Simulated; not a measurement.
# CH₂BIZn (SMILES C=[B][Zn][I]): what the fields show

Input file:

```
basis:
  gaussian:
    orbitals: def2-TZVPD
crystal:
  periodic: [false, false, false]
  atoms:
    - {symbol: C, position_ang: [-0.133099, 1.304036, 0.033860]}
    - {symbol: B, position_ang: [-0.887306, 0.173774, -0.302451]}
    - {symbol: I, position_ang: [-3.291901, -3.435236, -1.377774]}
    - {symbol: Zn, position_ang: [-1.964016, -1.441539, -0.783968]}
    - {symbol: H, position_ang: [-0.178355, 1.778414, 1.030178]}
    - {symbol: H, position_ang: [0.556009, 1.793970, -0.676776]}
hamiltonian:
  xc: {name: PBE0}
output: {forces: true, orbitals: {seedname: orbitals}}
```

Command:

```sh
dft run input.yaml --threads 1 --pin off --max-ram 2610MiB --events-out events.jsonl --progress --plain --runs-dir runs
```

Geometry: BLYP-D3(BJ)/def2-SVP; core potentials replace the inner electrons of I.

The calculation used an electronic-structure code, isolated molecule in a Gaussian basis; Kohn-Sham density functional theory, functional PBE0.

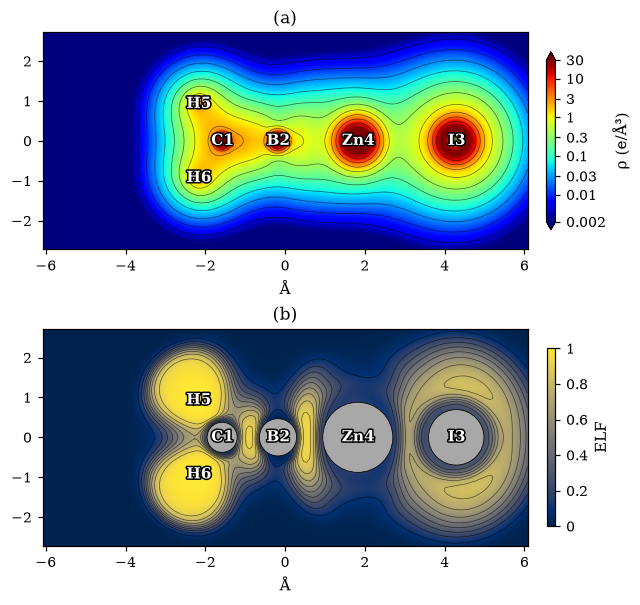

Figure 1. (a) electron density; (b) electron localisation function on the molecular plane. Grey discs cover the atomic cores in the ELF map.

> Describe what can be read from this map.

- The plane passes through C, B, I, Zn and H nuclei.
- C–B (1.40 Å): ρ at the midpoint is about 1.9 e/Å³; the ELF peaks at about 0.95 between the atoms; a covalent bond.
- Zn–B (2.00 Å): ρ is about 0.69 e/Å³ halfway; the ELF peaks at about 0.95 in the valence shell of B, 0.7 Å from its nucleus, and is about 0.50 at the midpoint.
- Zn–I (2.47 Å): ρ at the midpoint is about 0.54 e/Å³, with its minimum of 0.48 e/Å³ about 1.0 Å from Zn; the ELF peaks at about 0.70 in the valence shell of I, 1.2 Å from its nucleus, and is about 0.65 at the midpoint.
- C–H (1.10 Å): ρ at the midpoint is about 1.9 e/Å³; the ELF climbs to about 1 towards the hydrogen, as it does in any bond to H: a covalent bond by its length.
- The ELF also peaks beside I3, away from the bonds: lone-pair regions.

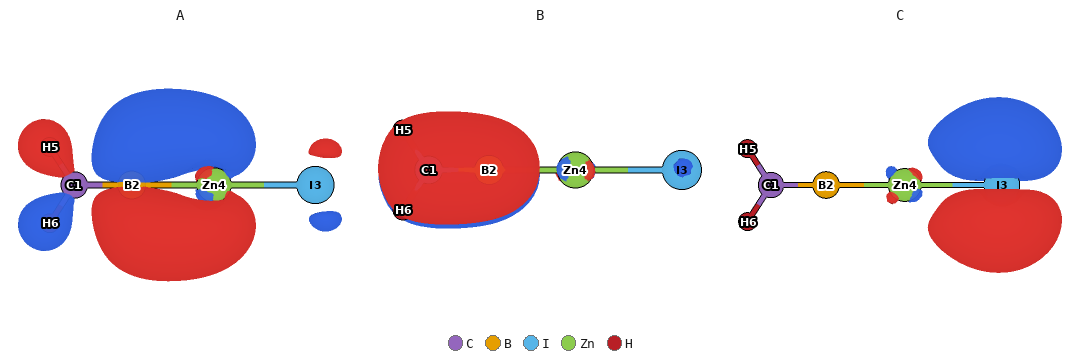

Figure 2. Three frontier orbitals at ±0.08 Å⁻³ᐟ² (red and blue are the two phases), in no order.

> Order the three orbitals by energy and name them.

C is the HOMO−1 (−7.72 eV). Its weight (Hirshfeld) is mainly on I3 (about 90 %) and Zn4 (about 5 %); it is symmetric in the molecular plane (an in-plane orbital: σ, lone-pair or in-plane π type); largely a lone pair of I3. B is the HOMO (−6.88 eV). By Hirshfeld shares it lies mainly on C1 (about 50 %) and B2 (about 35 %); it changes sign across the molecular plane (π type); π-bonding across C1–B2. A is the LUMO (−2.58 eV). It lies mainly on B2 (about 45 %), Zn4 (about 35 %) and C1 (about 10 %); it is symmetric in the molecular plane (an in-plane orbital: σ, lone-pair or in-plane π type).

> What is the HOMO–LUMO gap?

4.30 eV between the orbital energies.

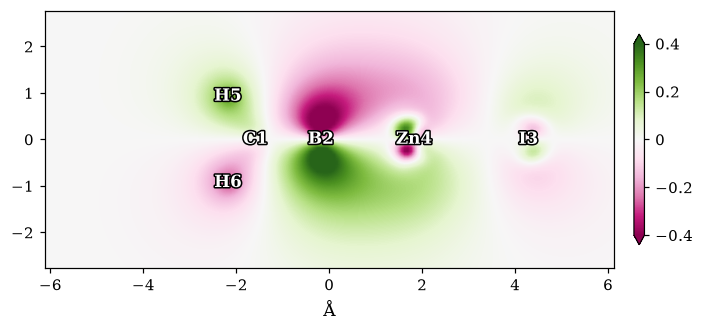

Figure 3. The LUMO on the molecular plane (values in Å⁻³ᐟ²; the overall sign is arbitrary).

> What is the character of this orbital?

By Hirshfeld shares it lies mainly on B2 (about 45 %), Zn4 (about 35 %) and C1 (about 10 %); it is symmetric in the molecular plane (an in-plane orbital: σ, lone-pair or in-plane π type). Its energy is −2.58 eV.

The run behind this (6 atoms in its input) took 16 s of wall time on one thread of Arm Neoverse V1. The host was shared, and the program was a development build.
